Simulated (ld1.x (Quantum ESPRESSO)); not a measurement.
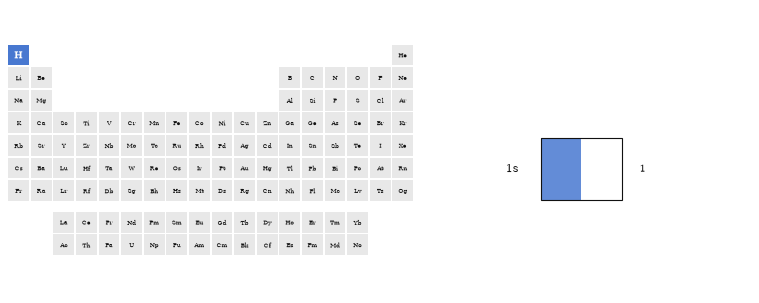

Fig. 1: Left, the place of hydrogen in the periodic table; right, the valence shells of the reference configuration: a box for each of the 2l + 1 orbitals, shaded by the share of the shell that is filled, with the electron count at the right.

# Pseudopotential generation, with input and output: H

- system: hydrogen (H, Z = 1), core none, reference valence 1s1, valence charge 1.
- method: PAW potential, BLYP, scalar-relativistic, made with ld1.x (Quantum ESPRESSO) 7.5

**Results in brief**

- outcome: generated
- cutoffs needed: 18 Ry and 30 Ry (the cutoffs, on a coarse ladder, from which the occupation-weighted sum of valence levels, in a spherical-Bessel basis at the reference potential, stays within 10 and 1 mRy of its value at 400 Ry); ghost states and empty shells don't enter this sum
- ghost test: no ghost state below the valence levels in the s, p, d, f channels (spherical-Bessel basis up to 400 Ry, 20 bohr box)
- lowest eigenvalue of the overlap operator S in a Bessel basis (separate test): 0.99 (s channel)
- range over which the phases arctan(r u′/u) at the test radius agree within 0.05 rad (a looser test near the poles than one of phase shifts): s: over the whole range computed; p: over the whole range computed
- hardware: 1 CPU thread, shared host
- wall time: 0.53 s

**Input**
```
 &input
   title='H', zed=1., rel=1, dft='BLYP', iswitch=3,
   config='1s1 2p-2',
   nld=2, rlderiv=1.20, eminld=-2.0, emaxld=5.0, deld=0.02
 /
 &inputp
   pseudotype=3, lpaw=.true., tm=.true., lloc=-1, rcloc=0.95,
   nlcc=.false.,
   which_augfun='BG', rmatch_augfun=0.70,
   file_pseudopw='H.UPF', file_wfcaegen='ae.wfc', file_wfcncgen='nc.wfc', file_beta='beta', file_chi='chi', file_wfcusgen='us.wfc'
 /
4
1S  1  0   1.00   0.00  1.00  1.10  0.0
1S  1  0   0.00   0.65  1.00  1.10  0.0
2P  2  1  -2.00   0.20  0.80  0.95  0.0
2P  2  1  -2.00   0.13  0.80  0.95  0.0
 &test
   configts(1)='1s1'
 /
```

**Input of the test run**
```
 &input
   title='H', zed=1., rel=1, dft='BLYP', iswitch=2,
   config='1s1 2p-2'
 /
 &test
   file_pseudo='H.UPF', nconf=2,
   configts(1)='1s1',
   configts(2)='1s0.5'
 /
```

Command:
```bash
ld1.x < H.in > H.out
```

**The program's output**
```
     Program LD1 v.7.5
     --------------------------- All-electron run ----------------------------

     H
     scalar relativistic calculation

     atomic number is  1.00
     dft =BLYP   lsd =0 sic =0 latt =0  beta=0.20 tr2=1.0E-14
     Exchange-correlation= BLYP
                           (   1   3   1   3   0   0   0)
     mesh = 929 r(mesh) =  99.48432 a.u. xmin = -7.00 dx = 0.01250
     1 Ry =  13.60569312 eV, c = 137.03599908

     n l     nl                  e(Ry)          e(Ha)          e(eV)
     1 0     1S 1( 1.00)        -0.4801        -0.2400        -6.5315

     final scf error:  4.1E-15 reached in  21 iterations

     Etot =      -0.922660 Ry,      -0.461330 Ha,     -12.553426 eV

     Ekin =       0.905668 Ry,       0.452834 Ha,      12.322243 eV
     Encl =      -1.897518 Ry,      -0.948759 Ha,     -25.817048 eV
     Eh   =       0.580307 Ry,       0.290153 Ha,       7.895477 eV
     Exc  =      -0.511117 Ry,      -0.255558 Ha,      -6.954097 eV

     normalization and overlap integrals

     s(1S/1S) =  1.000000  <r> =   1.6357  <r2> =    3.6711  r(max) =   1.0126

     ------------------------ End of All-electron run ------------------------

     --------------------- Generating PAW atomic setup --------------------

      Generating local potential from pseudized AE potential:
      Matching radius rcloc =   0.9500

      Local pseudo, rcloc= 0.951 Estimated cut-off energy=    25.39 Ry

      Computing core charge for PAW:
      Integrated core pseudo-charge :   0.00
      Wfc-us  1S rcutus= 1.105  Estimated cut-off energy=    36.62 Ry
      Wfc-us  1S rcutus= 1.105  Estimated cut-off energy=    40.14 Ry
      Wfc-us  2P rcutus= 0.951  Estimated cut-off energy=    75.43 Ry
      Wfc-us  2P rcutus= 0.951  Estimated cut-off energy=    75.36 Ry

     Required augmentation: BG   radius:    0.700000
     Message from routine us2paw:
     WARNING: using Bloechl style augmentation functions is not a good idea, as analytical overlap are not implemented in pwscf: use BESSEL or GAUSS instead.
     Message from routine us2paw:
     WARNING: using Bloechl style augmentation functions is not a good idea, as analytical overlap are not implemented in pwscf: use BESSEL or GAUSS instead.
     Message from routine us2paw:
     WARNING: using Bloechl style augmentation functions is not a good idea, as analytical overlap are not implemented in pwscf: use BESSEL or GAUSS instead.
     Message from routine us2paw:
     WARNING: using Bloechl style augmentation functions is not a good idea, as analytical overlap are not implemented in pwscf: use BESSEL or GAUSS instead.
     Message from routine us2paw:
     WARNING: using Bloechl style augmentation functions is not a good idea, as analytical overlap are not implemented in pwscf: use BESSEL or GAUSS instead.
     Message from routine us2paw:
     WARNING: using Bloechl style augmentation functions is not a good idea, as analytical overlap are not implemented in pwscf: use BESSEL or GAUSS instead.
     Message from routine us2paw:
     WARNING: using Bloechl style augmentation functions is not a good idea, as analytical overlap are not implemented in pwscf: use BESSEL or GAUSS instead.
     Message from routine us2paw:
     WARNING: using Bloechl style augmentation functions is not a good idea, as analytical overlap are not implemented in pwscf: use BESSEL or GAUSS instead.
     Message from routine us2paw:
     WARNING: using Bloechl style augmentation functions is not a good idea, as analytical overlap are not implemented in pwscf: use BESSEL or GAUSS instead.
     Message from routine us2paw:
     WARNING: using Bloechl style augmentation functions is not a good idea, as analytical overlap are not implemented in pwscf: use BESSEL or GAUSS instead.
     Message from routine us2paw:
     WARNING: using Bloechl style augmentation functions is not a good idea, as analytical overlap are not implemented in pwscf: use BESSEL or GAUSS instead.
     Message from routine us2paw:
     WARNING: using Bloechl style augmentation functions is not a good idea, as analytical overlap are not implemented in pwscf: use BESSEL or GAUSS instead.
     Message from routine us2paw:
     WARNING: using Bloechl style augmentation functions is not a good idea, as analytical overlap are not implemented in pwscf: use BESSEL or GAUSS instead.
     Message from routine us2paw:
     WARNING: using Bloechl style augmentation functions is not a good idea, as analytical overlap are not implemented in pwscf: use BESSEL or GAUSS instead.
     Message from routine us2paw:
     WARNING: using Bloechl style augmentation functions is not a good idea, as analytical overlap are not implemented in pwscf: use BESSEL or GAUSS instead.
     Message from routine us2paw:
     WARNING: using Bloechl style augmentation functions is not a good idea, as analytical overlap are not implemented in pwscf: use BESSEL or GAUSS instead.
     Message from routine us2paw:
     WARNING: using Bloechl style augmentation functions is not a good idea, as analytical overlap are not implemented in pwscf: use BESSEL or GAUSS instead.
     Message from routine us2paw:
     WARNING: using Bloechl style augmentation functions is not a good idea, as analytical overlap are not implemented in pwscf: use BESSEL or GAUSS instead.
     Message from routine us2paw:
     WARNING: using Bloechl style augmentation functions is not a good idea, as analytical overlap are not implemented in pwscf: use BESSEL or GAUSS instead.
     Message from routine us2paw:
     WARNING: using Bloechl style augmentation functions is not a good idea, as analytical overlap are not implemented in pwscf: use BESSEL or GAUSS instead.
     Message from routine us2paw:
     WARNING: using Bloechl style augmentation functions is not a good idea, as analytical overlap are not implemented in pwscf: use BESSEL or GAUSS instead.
     Gaussians generated with zeta:    56.250000

     Estimated PAW energy =   -0.923357 Ryd

     The PAW screened D coefficients
    -0.17399    -0.15900     0.00000     0.00000
    -0.15900    -0.14285     0.00000     0.00000
     0.00000     0.00000    -0.02440    -0.02429
     0.00000     0.00000    -0.02429    -0.02417

     The PAW descreened D coefficients (US)
    -0.12092    -0.10480     0.00000     0.00000
    -0.10480    -0.08793     0.00000     0.00000
     0.00000     0.00000    -0.02844    -0.02833
     0.00000     0.00000    -0.02833    -0.02822

     ------------------- End of pseudopotential generation -------------------

     --------------------------- All-electron run ----------------------------

     H
     scalar relativistic calculation

     atomic number is  1.00
     dft = SLA  LYP  B88  BLYP   lsd =0 sic =0 latt =0  beta=0.20 tr2=1.0E-14
     Exchange-correlation=  SLA  LYP  B88  BLYP
                           (   1   3   1   3   0   0   0)
     mesh = 929 r(mesh) =  99.48432 a.u. xmin = -7.00 dx = 0.01250
     1 Ry =  13.60569312 eV, c = 137.03599908

     n l     nl                  e(Ry)          e(Ha)          e(eV)
     1 0     1S 1( 1.00)        -0.4801        -0.2400        -6.5315

     final scf error:  4.1E-15 reached in  21 iterations

     Etot =      -0.922660 Ry,      -0.461330 Ha,     -12.553426 eV

     Ekin =       0.905668 Ry,       0.452834 Ha,      12.322243 eV
     Encl =      -1.897518 Ry,      -0.948759 Ha,     -25.817048 eV
     Eh   =       0.580307 Ry,       0.290153 Ha,       7.895477 eV
     Exc  =      -0.511117 Ry,      -0.255558 Ha,      -6.954097 eV

     normalization and overlap integrals

     s(1S/1S) =  1.000000  <r> =   1.6357  <r2> =    3.6711  r(max) =   1.0126

     ------------------------ End of All-electron run ------------------------

     Computing logarithmic derivative in   1.19874
     Computing logarithmic derivative in   1.19874
     Computing the partial wave expansion
     R is outside the sphere for l=    0 j= 0.00
     R is outside the sphere for l=    0 j= 0.00
     R is outside the sphere for l=    1 j= 0.00
     R is outside the sphere for l=    1 j= 0.00

     ---------------------- Testing the pseudopotential ----------------------

     H
     scalar relativistic calculation

     atomic number is  1.00   valence charge is  1.00
     dft = SLA  LYP  B88  BLYP   lsd =0 sic =0 latt =0  beta=0.20 tr2=1.0E-14
     mesh = 929 r(mesh) =  99.48432 xmin = -7.00 dx = 0.01250

     n l     nl             e AE (Ry)        e PS (Ry)    De AE-PS (Ry)
     1 0     1S   1( 1.00)       -0.48006       -0.48006        0.00000

     eps = 2.6E-15  iter =  4

     Etot =      -0.922660 Ry,      -0.461330 Ha,     -12.553426 eV
     Etotps =    -0.923360 Ry,      -0.461680 Ha,     -12.562949 eV

     Ekin =       0.904969 Ry,       0.452484 Ha,      12.312725 eV
     Encl =      -1.897519 Ry,      -0.948759 Ha,     -25.817055 eV
     Ehrt =       0.580307 Ry,       0.290154 Ha,       7.895480 eV
     Ecxc =      -0.511117 Ry,      -0.255558 Ha,      -6.954098 eV

     ---------------------- End of pseudopotential test ----------------------
```

**Output of the test run (extracts)**
```
     ---------------------- Testing the pseudopotential ----------------------

     H
     scalar relativistic calculation

     atomic number is  1.00   valence charge is  1.00
     dft =SLA  LYP  B88  BLYP   lsd =0 sic =0 latt =0  beta=0.20 tr2=1.0E-14
     mesh = 929 r(mesh) =  99.48432 xmin = -7.00 dx = 0.01250

     n l     nl             e AE (Ry)        e PS (Ry)    De AE-PS (Ry)
     1 0     1S   1( 1.00)       -0.48006       -0.48006        0.00000

     eps = 7.2E-15  iter =  4

     Etot =      -0.922660 Ry,      -0.461330 Ha,     -12.553426 eV
     Etotps =    -0.923360 Ry,      -0.461680 Ha,     -12.562949 eV

     Ekin =       0.904969 Ry,       0.452484 Ha,      12.312725 eV
     Encl =      -1.897519 Ry,      -0.948759 Ha,     -25.817055 eV
     Ehrt =       0.580307 Ry,       0.290154 Ha,       7.895480 eV
     Ecxc =      -0.511117 Ry,      -0.255558 Ha,      -6.954098 eV

     ---------------------- End of pseudopotential test ----------------------

     ---------------------- Testing the pseudopotential ----------------------

     H
     scalar relativistic calculation

     atomic number is  1.00   valence charge is  1.00
     dft =SLA  LYP  B88  BLYP   lsd =0 sic =0 latt =0  beta=0.20 tr2=1.0E-14
     mesh = 929 r(mesh) =  99.48432 xmin = -7.00 dx = 0.01250

     n l     nl             e AE (Ry)        e PS (Ry)    De AE-PS (Ry)
     1 0     1S   1( 0.50)       -0.93833       -0.93861        0.00029

     eps = 5.6E-15  iter =  4

     Etot =      -0.571051 Ry,      -0.285525 Ha,      -7.769542 eV
     Etotps =    -0.571760 Ry,      -0.285880 Ha,      -7.779196 eV
     dEtot_ae =       0.351609 Ry
     dEtot_ps =       0.351599 Ry,   Delta E=       0.000010 Ry

     Ekin =       0.561571 Ry,       0.280785 Ha,       7.640562 eV
     Encl =      -1.058617 Ry,      -0.529308 Ha,     -14.403218 eV
     Ehrt =       0.164975 Ry,       0.082488 Ha,       2.244605 eV
     Ecxc =      -0.239690 Ry,      -0.119845 Ha,      -3.261145 eV

     ---------------------- End of pseudopotential test ----------------------
```

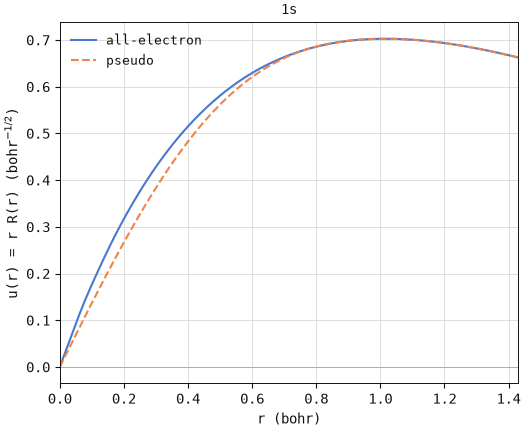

Fig. 2: Partial waves u(r) = r R(r), all-electron (solid) and pseudo (dashed). Reference configuration 1s1.

- Matching radii: 1s at 1.10 bohr. The curves merge smoothly, so the plot gives these only roughly.
- Nodes of the pseudo-waves: 1s has no node.
- Cutoffs needed: 18 Ry (loose) and 30 Ry (tight), as the cutoffs, on a coarse ladder, from which the occupation-weighted sum of valence levels, in a spherical-Bessel basis at the reference potential, stays within 10 and 1 mRy of its value at 400 Ry.

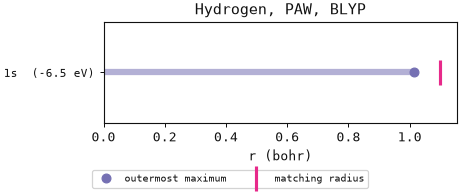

Fig. 3: Outer shells of the all-electron reference atom: each bar runs from the outermost node (or the nucleus) to the outermost maximum of u(r); the tick is the radius chosen for the pseudo-wave. Shells without a tick have no pseudo-wave of their own. Levels, nodes and maxima are from ld1.x, scalar-relativistic.

- Radii against the shells: 1s: 1.10 bohr, outside the maximum.

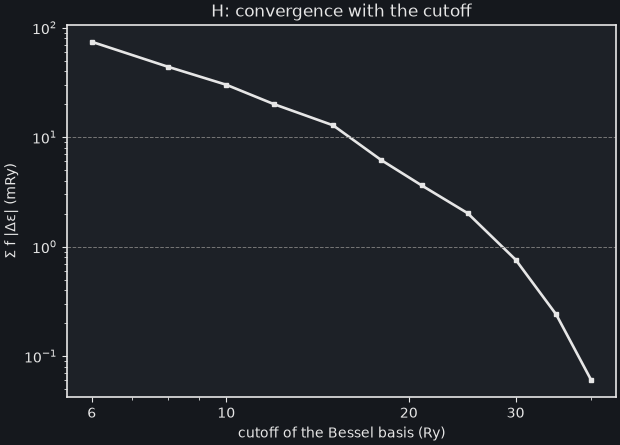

Fig. 4: The pseudo-atom Hamiltonian at the reference potential is diagonalised in spherical Bessel functions (20 bohr box) up to the cutoff. Curve: occupation-weighted sum of the valence levels' distances from their values at 400 Ry.

- Error at 12 Ry: about 20 mRy.
- Cutoffs for 10 and 1 mRy in the occupation-weighted sum of levels: 18 Ry and 30 Ry, on the ladder of cutoffs that was run.
